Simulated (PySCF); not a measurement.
**C4H9AlO: density, localisation and related maps**

Input

```
{"job": {"kind": "nmr", "xc": "PBE0", "basis": "pcSseg-1"}, "charge": 0, "multiplicity": 1}
C     -2.012257     0.018332    -0.185713
C     -0.597415    -0.296490     0.305860
C      0.433939    -0.225187    -0.846697
C      1.869188    -0.233231    -0.281695
O      1.959830     0.576021     0.877937
Al     0.463722     0.866353     1.586928
H     -2.323079    -0.697567    -0.948896
H     -2.061252     1.016581    -0.617171
H     -2.723685    -0.029247     0.636049
H     -0.601574    -1.338658     0.669882
H      0.321433    -1.043976    -1.562049
H      0.291073     0.717286    -1.383362
H      2.574784     0.147614    -1.028188
H      2.162717    -1.254203    -0.017556
H      0.238162     1.784362     2.772760
```

Launched as:

```sh
OMP_NUM_THREADS=1 python probes_run.py task.json out
```

Geometry: GFN2-xTB.

Computed with PySCF, PBE0/pcSseg-1, SCF density, gas phase, non-relativistic.

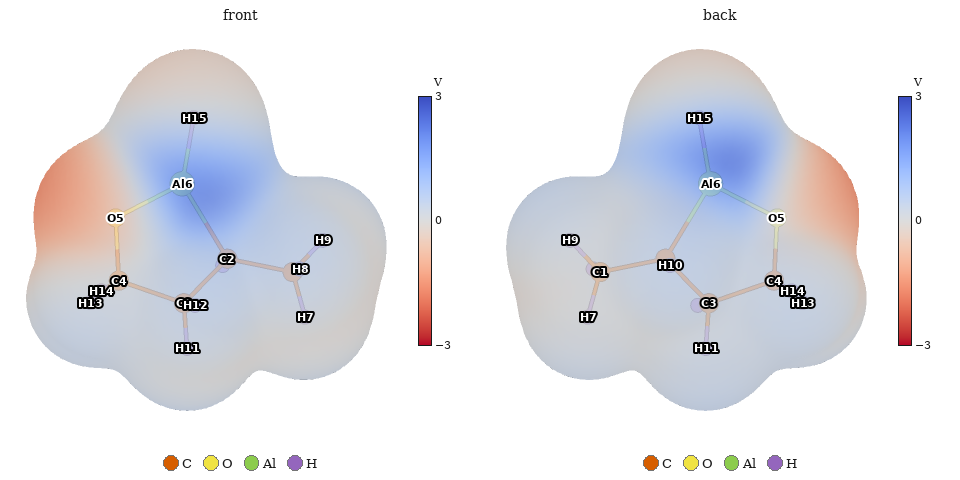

Figure 1. The molecular electrostatic potential painted on the density surface at 0.001 e/bohr³, seen from the front and from behind; red is negative and blue positive.

Question: Describe the electrostatic potential map.

Answer: The most negative region (about −1.6 V) lies over O5, the most positive (about +2.0 V) over Al6. O5 is a likely acceptor of a hydrogen bond.

Question: How polar is the molecule by this calculation?

Answer: Its dipole moment is 1.27 D.

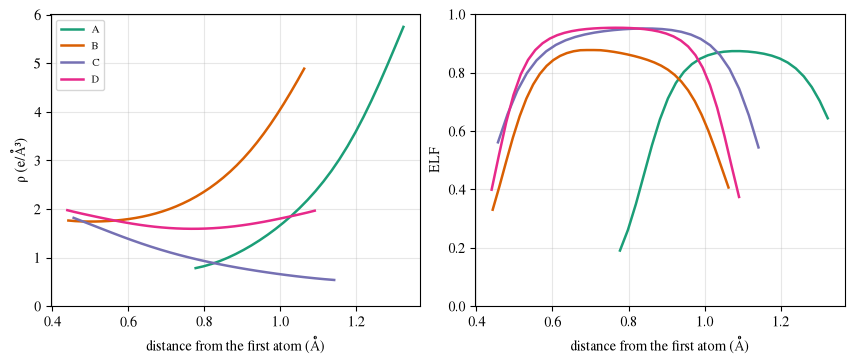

Figure 2. Electron density and ELF along straight lines between neighbouring atoms. The curves leave out the atomic cores.

Question: Which curve belongs to which contact (Al–O, C–Al, C–C and C–O)? The first atom named is at distance zero.

Answer: Curve A: Al–O (1.68 Å): the density is about 0.93 e/Å³ at the midpoint; the ELF peaks at about 0.85 in the valence shell of O, 0.6 Å from its nucleus, and is about 0.45 at the midpoint. Curve B: C–O (1.42 Å): ρ is about 2 e/Å³ halfway, with its minimum of 1.7 e/Å³ about 0.5 Å from C; the ELF peaks at about 0.90 between the atoms: a shared but strongly polarised pair. Curve C: C–Al (2.03 Å): the density is about 0.64 e/Å³ at the midpoint; the ELF peaks at about 0.95 between the atoms, as expected for a polar covalent bond. Curve D: C–C (1.53 Å): ρ is about 1.6 e/Å³ halfway; the ELF peaks at about 0.95 between the atoms; a shared electron pair.

Time and hardware: the PBE0/pcSseg-1 NMR shielding run behind this (15 atoms in its input) needed 42 s (wall time) on one thread of Intel Xeon at 2.7 GHz, with a peak memory of 0.71 GiB. The host was shared, so the time is rough.
